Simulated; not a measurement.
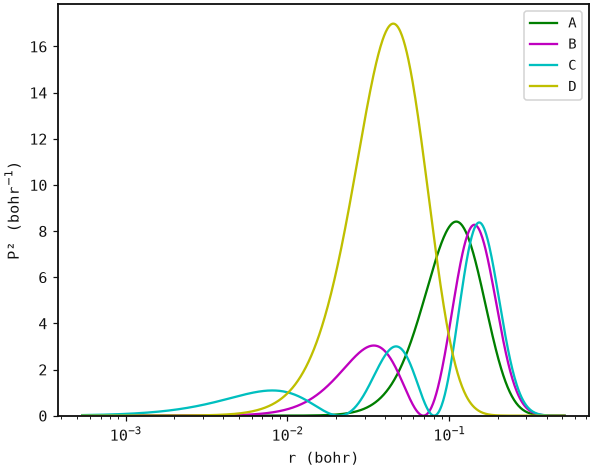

The neptunium ion Np⁷⁰⁺; electrons: [Ar] 3d5 (high spin). Method: non-relativistic Kohn-Sham, TPSS, spin-polarised, spherical densities, point nucleus; computed with the in-house radial solver.

The plot shows the radial probability densities P² of 3s up, 3p up, 2p up and 3d up.

Which curve belongs to which orbital?

A is 3d up; B is 3p up; C is 3s up; D is 2p up. 2p up: outer maximum at 0.0451 bohr, ⟨r⟩ = 0.0570 bohr, 0 nodes, eigenvalue −22.41 keV; 3d up: outer maximum at 0.110 bohr, ⟨r⟩ = 0.131 bohr, 0 nodes, eigenvalue −8441 eV; 3p up: outer maximum at 0.143 bohr, ⟨r⟩ = 0.152 bohr, 1 node, eigenvalue −8833 eV; 3s up: outer maximum at 0.153 bohr, ⟨r⟩ = 0.161 bohr, 2 nodes, eigenvalue −9065 eV.

The run behind this took 0.13 s (wall time) on one thread (processor not recorded).
